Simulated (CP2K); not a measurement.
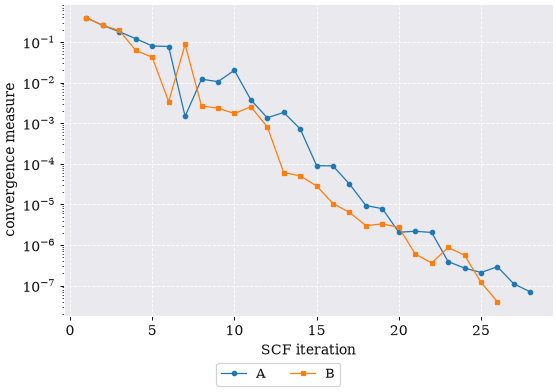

Two SCF runs that differ in one setting.
- system: an isomer of formula C$_{2}$H$_{5}$O$_{2}$S, multiplicity 2
- method: CP2K, UHF AM1

A: usual settings
B: eps_diis set to 0.5 (from 0.1)

### Which runs converged, and in how many iterations?

Run B converged in 26 iterations. Run A converged in 28 iterations. CP2K mixes the density linearly, with weight alpha, until the error falls below EPS_DIIS, and only then turns to DIIS. That happens at step 6 with the usual settings and at step 3 in the changed run. Both end at the same energy within 1 meV.

Of two timed runs behind this (inputs of 10 atoms), the shorter took 0.46 s of wall time and the longer 0.48 s, on one thread of Arm Neoverse N1. The hosts were shared, so the times are rough.
